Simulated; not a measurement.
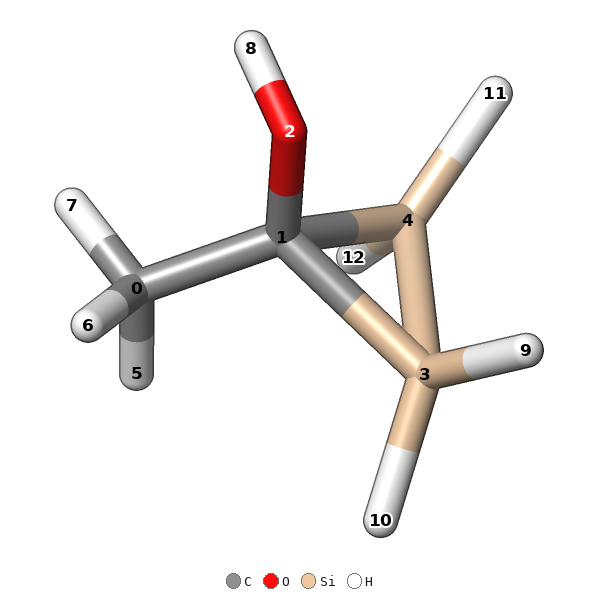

The picture shows the input geometry. Atoms are numbered from 0, in the order of the input.

The calculation was set up as follows.

```yaml
crystal:
  periodic: [false, false, false]
  atoms:
    - {symbol: C, position_ang: [-1.424577, 0.445030, 0.410520]}
    - {symbol: C, position_ang: [-0.123058, -0.306708, 0.264159]}
    - {symbol: O, position_ang: [-0.026503, -1.453932, 1.087599]}
    - {symbol: Si, position_ang: [0.524199, -0.617295, -1.513466]}
    - {symbol: Si, position_ang: [1.492842, 0.727979, 0.020535]}
    - {symbol: H, position_ang: [-1.481287, 1.287932, -0.284605]}
    - {symbol: H, position_ang: [-2.274629, -0.214896, 0.211633]}
    - {symbol: H, position_ang: [-1.534802, 0.851786, 1.422724]}
    - {symbol: H, position_ang: [0.075525, -1.162215, 1.999565]}
    - {symbol: H, position_ang: [1.074888, -1.964742, -1.784051]}
    - {symbol: H, position_ang: [-0.316517, -0.078267, -2.610764]}
    - {symbol: H, position_ang: [2.667159, 0.242998, 0.785291]}
    - {symbol: H, position_ang: [1.367257, 2.207528, 0.005656]}
basis:
  gaussian: {orbitals: def2-SVP}
hamiltonian: {xc: {name: r2SCAN}, dispersion: d3bj}
md: {timestep: 0.5 fs, n_steps: 50, ensemble: nvt_langevin, temperature: 1500, initial_velocities: maxwell_boltzmann, friction: 0.01, seed: 581}
```

It was started with:

```sh
dft run in.yaml --threads 4 --pin off --events-out ev --progress --plain --max-ram 10444MiB
```

Result (its end):

```
mean field -19991.63213122 eV, -734.6789300072 hartree, gradient 2.4e-5 eV, S^2 0.000000; 1 other end points of the search recorded, 0 dependent functions left out
the calculation of the forces begins
reference -19991.63214258 eV, -734.6789304250 hartree; 28, 28 occupied and 90, 90 virtual orbitals, 1315 factors
md step    50: t =    25.00 fs  T =   829.1 K  F+E_penalty+E_count = -19991.72367133 eV  E_kin = 1.393140 eV  (30 SCF iters)
Total energy: -19991.72368270 eV, -734.6822944621 hartree
Atom 0 at    -1.607062     0.268030     0.466139 Å, force     3.081051     0.301176     0.453534 eV/Å
Atom 1 at    -0.113379    -0.356104     0.363589 Å, force    -1.704406     1.739219    -3.766368 eV/Å
Atom 2 at     0.124124    -1.424749     1.130632 Å, force     1.203514    -1.017584     3.296914 eV/Å
Atom 3 at     0.616384    -0.713458    -1.481971 Å, force     1.349211    -1.467248     2.054464 eV/Å
Atom 4 at     1.360623     0.943650    -0.162596 Å, force    -1.241675    -0.043529     0.192431 eV/Å
Atom 5 at    -1.811423     0.957086    -0.337054 Å, force    -0.637990    -0.337978    -1.428504 eV/Å
Atom 6 at    -2.424359    -0.360056     0.844829 Å, force     0.189772    -0.024265    -0.193821 eV/Å
Atom 7 at    -1.257627     1.061978     1.100421 Å, force    -1.072551     0.554299     1.942920 eV/Å
Atom 8 at     0.413635    -1.147321     2.058641 Å, force    -0.571574    -0.372100    -1.516843 eV/Å
Atom 9 at     1.619361    -1.933480    -1.321377 Å, force    -0.970542     0.947562    -0.563501 eV/Å
Atom 10 at    -0.115654    -0.465001    -2.682678 Å, force    -0.595980     0.087573    -1.106307 eV/Å
Atom 11 at     2.401024     0.719680     0.791116 Å, force     1.228999    -0.253460     0.611229 eV/Å
Atom 12 at     1.128286     2.417400    -0.312214 Å, force    -0.257830    -0.113666     0.023853 eV/Å
Dipole moment:    -0.057981     0.169288     0.140936 e Å
```

Self-consistency was reached.

Timing: a run of the calculation behind this (13 atoms in its input) took 1.9 min on 4 threads of Arm Neoverse V2. The host was shared, and the program was a development build.
